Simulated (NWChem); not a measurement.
# CH4FGaSe (SMILES C[Se][GaH][F]): levels of theory compared

We compute a comparison of 4 runs (HF/STO-3G, HF/3-21G, B3LYP/6-31G*) of CH4FGaSe. 

The results are computed with NWChem 7.3.0.

### 1 The structure to begin with

The species is CH4FGaSe (8 atoms), meant as a singlet with charge 0. As SMILES, `C[Se][GaH][F]`. The coordinates come from a PBE0-D4/def2-TZVP relaxation. This is one conformer, not always the lowest.

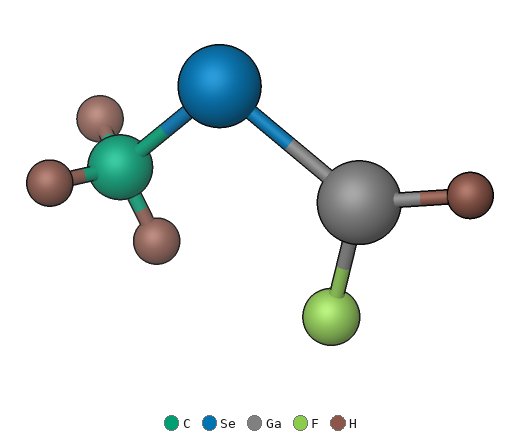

Viewed from a chosen angle; carbon teal, selenium blue, gallium grey, fluorine green, hydrogen brown.

### 2 Energy and forces at HF/STO-3G (run 1)

job.nw reads:

```
start job
title "CH4FGaSe gradient"
memory 2200 mb

geometry units angstrom noautosym nocenter noautoz
 C     0.666300    1.215100   -0.335800
 Se   -0.634300    0.781800    1.071500
 Ga   -0.930800   -1.437500    0.570200
 F     0.041600   -1.955700   -0.807600
 H     0.238100    1.999200   -0.955800
 H     0.875300    0.331900   -0.934000
 H     1.574600    1.568900    0.146300
 H    -1.830700   -2.503800    1.245200
end

basis spherical bse
 * library STO-3G
end

scf
 thresh 1e-08
 maxiter 80
end

task scf gradient
```

Run with:

```sh
$ nwchem job.nw > job.out
```

The log of the run:

```text
[...]
  functions       =    50
[...]
  wavefunction    = RHF
[...]
         Total SCF energy =  -4412.258779572742
      One-electron energy =  -7258.617009810759
      Two-electron energy =   2309.955823403809
 Nuclear repulsion energy =    536.402406834207
        Time for solution =      6.6s
[...]
                         RHF ENERGY GRADIENTS
    atom               coordinates                        gradient
                 x          y          z           x          y          z
   1 C       1.259124   2.296206  -0.634570    0.011710   0.000792  -0.013879
   2 Se     -1.198653   1.477388   2.024841   -0.003025   0.039100   0.018805
   3 Ga     -1.758957  -2.716481   1.077522    0.000890   0.025180   0.008730
   4 F       0.078613  -3.695737  -1.526143    0.035791  -0.021502  -0.051650
   5 H       0.449944   3.777940  -1.806200   -0.006131   0.001763   0.001306
   6 H       1.654077   0.627200  -1.765004   -0.002011  -0.004525   0.000676
   7 H       2.975563   2.964791   0.276467    0.000196  -0.000261   0.006481
   8 H      -3.459521  -4.731496   2.353087   -0.037422  -0.040546   0.029529
[...]
```

It took 9.6 s on 1 thread of AMD EPYC 9R45 (Zen 5), shared host; peak memory 0.099 GiB.

### 3 Energy and gradient at HF/3-21G (run 2)

run.py reads:

```python
from ase import Atoms
from ase.calculators.nwchem import NWChem

molecule = Atoms(['C', 'Se', 'Ga', 'F', 'H', 'H', 'H', 'H'], positions=[
    [0.666300, 1.215100, -0.335800],
    [-0.634300, 0.781800, 1.071500],
    [-0.930800, -1.437500, 0.570200],
    [0.041600, -1.955700, -0.807600],
    [0.238100, 1.999200, -0.955800],
    [0.875300, 0.331900, -0.934000],
    [1.574600, 1.568900, 0.146300],
    [-1.830700, -2.503800, 1.245200],
])

calc = NWChem(
    label='mol',
    theory='scf',
    memory='2200 mb',
    basis='3-21G',
    basispar='spherical bse',
    scf={'nopen': '0', 'rhf': None, 'thresh': '1e-08', 'maxiter': '80'},
)
molecule.calc = calc

forces = molecule.get_forces()
print(f"energy = {molecule.get_potential_energy():.6f} eV")
print("forces (eV/A):")
for s, f in zip(molecule.symbols, forces):
    print(f"{s:2s} {f[0]:10.5f} {f[1]:10.5f} {f[2]:10.5f}")
print("dipole (e A):", molecule.get_dipole_moment().round(4))
```

Run with:

```sh
$ export ASE_NWCHEM_COMMAND="nwchem PREFIX.nwi > PREFIX.nwo"
$ python run.py
```

The log of the run:

```text
energy = -120853.452273 eV
forces (eV/A):
C     0.54729    0.22039   -0.57783
Se   -0.36155    0.77287    0.73832
Ga    0.93213   -1.50327   -1.71158
F    -0.95727    0.57202    1.38007
H     0.22759   -0.26246    0.16470
H    -0.03517    0.30020    0.16044
H    -0.27573   -0.10099   -0.24868
H    -0.07729    0.00118    0.09457
dipole (e A): [-0.0658  0.0101  0.0835]
```

The calculator wrote mol.nwi:

```
title "mol"

permanent_dir mol

scratch_dir mol

start mol

geometry units angstrom nocenter noautosym noautoz
  C  6.6630000000000000e-01 1.2151000000000001e+00 -3.3579999999999999e-01
  Se -6.3429999999999997e-01 7.8180000000000005e-01 1.0714999999999999e+00
  Ga -9.3079999999999996e-01 -1.4375000000000000e+00 5.7020000000000004e-01
  F  4.1599999999999998e-02 -1.9557000000000000e+00 -8.0759999999999998e-01
  H  2.3810000000000001e-01 1.9992000000000001e+00 -9.5579999999999998e-01
  H  8.7529999999999997e-01 3.3189999999999997e-01 -9.3400000000000005e-01
  H  1.5746000000000000e+00 1.5689000000000000e+00 1.4630000000000001e-01
  H  -1.8307000000000000e+00 -2.5038000000000000e+00 1.2452000000000001e+00
end

memory 2200 mb

basis spherical bse noprint
   * library 3-21G
end

scf
  nopen 0
  rhf
  thresh 1e-08
  maxiter 80
end

task scf gradient
```

mol.nwo:

```text
Northwest Computational Chemistry Package (NWChem) 7.3.0
             --------------------------------------------------------

           Job information
           ---------------

    nwchem branch   = 7.3.0
    use scalapack   = T
    input           = mol.nwi
    prefix          = mol.
    data base       = mol/mol.db
    status          = startup
    nproc           =        1

           Memory information
           ------------------

    heap     =     72089596 doubles =      550.0 Mbytes
    stack    =     72089601 doubles =      550.0 Mbytes
    global   =    144179200 doubles =     1100.0 Mbytes (distinct from heap & stack)
    total    =    288358397 doubles =     2200.0 Mbytes
    verify   = yes
    hardfail = no

           Directory information
           ---------------------

  0 permanent = mol
  0 scratch   = mol

                                NWChem Input Module
                                -------------------

                                        mol
                                        ---

[... 115 lines left out ...]
 Total energy =   -4441.546674
[... 1 line left out ...]
 2-e energy   =    2291.046414
[... 8 lines left out ...]
 Convergence threshold     :          1.000E-08
[... 13 lines left out ...]
       Final RHF  results
[... 3 lines left out ...]
      One-electron energy =  -7269.233955109581
[... 1 line left out ...]
 Nuclear repulsion energy =    536.402406834207
[... 60 lines left out ...]
                       ROHF Final Molecular Orbital Analysis
[... 265 lines left out ...]
     1   1 0 0     -0.124285      0.000000    -85.399552
[... 8 lines of this table left out ...]
     2   0 0 2    -37.281208      0.000000    210.761187

                              NWChem Gradients Module
                              -----------------------

                                        mol

  wavefunction    =   RHF

                         RHF ENERGY GRADIENTS

    atom               coordinates                        gradient
                 x          y          z           x          y          z
   1 C       1.259124   2.296206  -0.634570   -0.010643  -0.004286   0.011237
   2 Se     -1.198653   1.477388   2.024841    0.007031  -0.015030  -0.014358
   3 Ga     -1.758957  -2.716481   1.077522   -0.018127   0.029234   0.033285
[... 4 lines of this table left out ...]
   8 H      -3.459521  -4.731496   2.353087    0.001503  -0.000023  -0.001839

                 ----------------------------------------
                 |  Time  |  1-e(secs)   |  2-e(secs)   |
                 ----------------------------------------
                 |  CPU   |       0.00   |       2.34   |
                 ----------------------------------------
                 |  WALL  |       0.00   |       2.34   |
                 ----------------------------------------

 Task  times  cpu:        6.8s     wall:        6.8s
 Total times  cpu:        6.8s     wall:        6.8s
```

Run time: 7.8 s. Hardware: 1 thread of AMD EPYC 9R45 (Zen 5), shared host; peak memory 0.099 GiB.

### 4 Energy and forces at B3LYP/6-31G(d) (spherical functions) (run 3)

m1.xyz reads:

```xyz
8

C      0.666300     1.215100    -0.335800
Se    -0.634300     0.781800     1.071500
Ga    -0.930800    -1.437500     0.570200
F      0.041600    -1.955700    -0.807600
H      0.238100     1.999200    -0.955800
H      0.875300     0.331900    -0.934000
H      1.574600     1.568900     0.146300
H     -1.830700    -2.503800     1.245200
```

run.py reads:

```python
from ase.io import read
from ase.calculators.nwchem import NWChem

molecule = read('m1.xyz')

calc = NWChem(
    label='m1',
    theory='dft',
    memory='2200 mb',
    basis='6-31G*',
    basispar='spherical bse',
    dft={'xc': 'b3lyp', 'mult': '1', 'grid': 'fine', 'convergence': 'energy 1e-08', 'iterations': '100', 'mulliken': None},
)
molecule.calc = calc

forces = molecule.get_forces()
print(f"energy = {molecule.get_potential_energy():.6f} eV")
print("forces (eV/A):")
for s, f in zip(molecule.symbols, forces):
    print(f"{s:2s} {f[0]:10.5f} {f[1]:10.5f} {f[2]:10.5f}")
print("dipole (e A):", molecule.get_dipole_moment().round(4))
```

Run with:

```sh
$ export ASE_NWCHEM_COMMAND="nwchem PREFIX.nwi > PREFIX.nwo"
$ python run.py
```

The log of the run:

```text
energy = -121535.250577 eV
forces (eV/A):
C     0.24996    0.08243   -0.27043
Se   -0.31506    0.25809    0.48218
Ga   -0.02962   -0.18702   -0.03733
F     0.11051   -0.05811   -0.15643
H    -0.00951    0.07796   -0.08099
H     0.00643   -0.08130   -0.03934
H     0.10320    0.04119    0.01327
H    -0.11591   -0.13323    0.08917
dipole (e A): [-0.0106  0.1664  0.0773]
```

The calculator wrote m1.nwi:

```
title "m1"

permanent_dir m1

scratch_dir m1

start m1

geometry units angstrom nocenter noautosym noautoz
  C  6.6630000000000000e-01 1.2151000000000001e+00 -3.3579999999999999e-01
  Se -6.3429999999999997e-01 7.8180000000000005e-01 1.0714999999999999e+00
  Ga -9.3079999999999996e-01 -1.4375000000000000e+00 5.7020000000000004e-01
  F  4.1599999999999998e-02 -1.9557000000000000e+00 -8.0759999999999998e-01
  H  2.3810000000000001e-01 1.9992000000000001e+00 -9.5579999999999998e-01
  H  8.7529999999999997e-01 3.3189999999999997e-01 -9.3400000000000005e-01
  H  1.5746000000000000e+00 1.5689000000000000e+00 1.4630000000000001e-01
  H  -1.8307000000000000e+00 -2.5038000000000000e+00 1.2452000000000001e+00
end

memory 2200 mb

basis spherical bse noprint
   * library 6-31G*
end

dft
  xc b3lyp
  mult 1
  grid fine
  convergence energy 1e-08
  iterations 100
  mulliken
end

task dft gradient
```

m1.nwo:

```text
Northwest Computational Chemistry Package (NWChem) 7.3.0
             --------------------------------------------------------

           Job information
           ---------------

    nwchem branch   = 7.3.0
    use scalapack   = T
    input           = m1.nwi
    prefix          = m1.
    data base       = m1/m1.db
    status          = startup
    nproc           =        1

           Memory information
           ------------------

    heap     =     72089596 doubles =      550.0 Mbytes
    stack    =     72089601 doubles =      550.0 Mbytes
    global   =    144179200 doubles =     1100.0 Mbytes (distinct from heap & stack)
    total    =    288358397 doubles =     2200.0 Mbytes
    verify   = yes
    hardfail = no

           Directory information
           ---------------------

  0 permanent = m1
  0 scratch   = m1

                                NWChem Input Module
                                -------------------

                                        m1
                                        --

[... 97 lines left out ...]
  convergence criterion.
[... 17 lines left out ...]
          Convergence on gradient requested:  5.00D-04
[... 28 lines left out ...]
          Convergence aids based upon iterative change in
[... 28 lines left out ...]
 1-e energy   =   -7288.376904
[... 41 lines left out ...]
         Total DFT energy =    -4466.338115543551
[... 2 lines left out ...]
    Exchange-Corr. energy =     -179.711568034602
[... 772 lines left out ...]
          Convergence on energy requested:  1.00D-08
[... 26 lines left out ...]
          Spatial weights used:  Erf1
[... 4 lines left out ...]
          total energy or number of iterations.
[... 18 lines left out ...]
                            NWChem DFT Gradient Module
                            --------------------------

                                        m1

  charge          =   0.00
  wavefunction    = closed shell

                         DFT ENERGY GRADIENTS

    atom               coordinates                        gradient
                 x          y          z           x          y          z
   1 C       1.259124   2.296206  -0.634570   -0.004861  -0.001603   0.005259
   2 Se     -1.198653   1.477388   2.024841    0.006127  -0.005019  -0.009377
   3 Ga     -1.758957  -2.716481   1.077522    0.000576   0.003637   0.000726
[... 4 lines of this table left out ...]
   8 H      -3.459521  -4.731496   2.353087    0.002254   0.002591  -0.001734

                 ----------------------------------------
                 |  Time  |  1-e(secs)   |  2-e(secs)   |
                 ----------------------------------------
                 |  CPU   |       0.01   |      15.89   |
                 ----------------------------------------
                 |  WALL  |       0.01   |      15.89   |
                 ----------------------------------------

 Task  times  cpu:       38.8s     wall:       38.8s
 Total times  cpu:       38.8s     wall:       38.8s
```

Wall time 40 s (1 thread of AMD EPYC 9R45 (Zen 5), shared host); peak memory 0.13 GiB.

### 5 Energy and forces at B3LYP/6-31G(d) (Cartesian functions) (run 4)

test.nw reads:

```
start test
title "CH4FGaSe gradient"
memory 2200 mb

geometry units bohr noautosym nocenter noautoz
   C   1.25912452  2.29620621 -0.63457003
   Se -1.19865328  1.47738788  2.02484154
   Ga -1.75895708 -2.71648130  1.07752184
   F   0.07861261 -3.69573738 -1.52614282
   H   0.44994379  3.77794047 -1.80620023
   H   1.65407728  0.62720010 -1.76500420
   H   2.97556276  2.96479132  0.27646693
   H  -3.45952162 -4.73149627  2.35308697
end

basis
   * library 6-31G*
end

dft
   xc b3lyp
   grid fine
   convergence energy 1e-08
   iterations 100
   mulliken
   print medium
end

task dft gradient
```

Run with:

```sh
$ nwchem test.nw > test.out
```

The log of the run:

```text
[...]
          Wavefunction type:  closed shell.
          No. of atoms     :     8
          No. of electrons :    84
[...]
          Charge           :     0
          Spin multiplicity:     1
[...]
          AO basis - number of functions:   108
[...]
              XC Information
              --------------
                         B3LYP Method XC Potential
                     Hartree-Fock (Exact) Exchange  0.200
                        Slater Exchange Functional  0.800 local
                    Becke 1988 Exchange Functional  0.720 non-local
              Lee-Yang-Parr Correlation Functional  0.810
                  VWN I RPA Correlation Functional  0.190 local
[...]
 d= 0,ls=0.0,diis     1  -4466.2540777101 -5.00D+03  1.74D-02  2.35D+00     3.3
[...]
 d= 0,ls=0.0,diis    11  -4466.3528180547 -3.92D-09  3.40D-07  4.43D-10    25.4
         Total DFT energy =    -4466.352818054715
      One electron energy =    -7289.983000529764
           Coulomb energy =     2466.883905093981
    Exchange-Corr. energy =     -179.656091195591
 Nuclear repulsion energy =      536.402368576660
[...]
      Total Density - Mulliken Population Analysis
     ---------------------------------------------
    Atom       Charge   Shell Charges
 -----------   ------   -------------------------------------------------------
    1 C    6     6.57   1.99  0.68  2.08  0.70  1.08  0.03
    2 Se  34    34.00   2.00  1.99  6.00  1.93  5.98  1.56  3.17  0.29  0.94  6.99  2.96  0.19
    3 Ga  31    30.66   2.00  1.99  6.00  1.95  5.99  1.24  1.30  0.06  0.08  6.86  2.96  0.22
    4 F    9     9.42   1.99  0.94  3.29  0.99  2.16  0.05
    5 H    1     0.81   0.52  0.29
    6 H    1     0.78   0.52  0.26
    7 H    1     0.81   0.52  0.29
    8 H    1     0.94   0.48  0.46
[...]
  wavefunction    = closed shell
                         DFT ENERGY GRADIENTS
    atom               coordinates                        gradient
                 x          y          z           x          y          z
   1 C       1.259125   2.296206  -0.634570   -0.004887  -0.001568   0.005305
   2 Se     -1.198653   1.477388   2.024842    0.006264  -0.004854  -0.009478
   3 Ga     -1.758957  -2.716481   1.077522    0.000306   0.004671   0.001455
   4 F       0.078613  -3.695737  -1.526143   -0.001247   0.000794   0.001821
   5 H       0.449944   3.777940  -1.806200    0.000133  -0.001472   0.001542
   6 H       1.654077   0.627200  -1.765004   -0.000173   0.001466   0.000779
   7 H       2.975563   2.964791   0.276467   -0.001955  -0.000791  -0.000205
   8 H      -3.459522  -4.731496   2.353087    0.001560   0.001753  -0.001219
[...]
```

It took 43 s on 1 thread of AMD EPYC 9R45 (Zen 5), shared host; peak memory 0.13 GiB.

### 6 The series

```csv
run,level,iteration cap,module,energy (Eh),dipole moment (D),HOMO energy (eV),LUMO energy (eV),wall time
1,HF/STO-3G,80,scf,-4412.258780,0.61,-7.08,5.07,9.6 s
2,HF/3-21G,80,scf,-4441.282490,0.51,-9.39,1.62,7.8 s
3,B3LYP/6-31G* (spherical functions),100,dft,-4466.338116,0.88,-6.73,-1.27,40 s
4,B3LYP/6-31G* (Cartesian functions),100,dft,-4466.352818,0.87,-6.73,-1.25,43 s
```

### 7 Outcome

| quantity | value |
| --- | --- |
| run 4: total energy | -4466.35282 Eh |
| run 4: dipole moment | 0.87 D |
| run 4: HOMO energy | -6.73 eV |
| run 4: LUMO energy | -1.25 eV |
| run 4: HOMO–LUMO gap | 5.48 eV |
| run 4: largest force on an atom | 0.635 eV/Å |

**Reading.** The dipole moment (its size) runs from 0.51 D (HF/3-21G) to 0.88 D (B3LYP/6-31G*). The two ends differ in method and basis. The HOMO–LUMO gap runs from 5.46 eV (B3LYP/6-31G*) to 12.15 eV (HF/STO-3G). In run 1 the basis is minimal, so the values are rough. All runs together took 1.7 min, the longest 43 s.
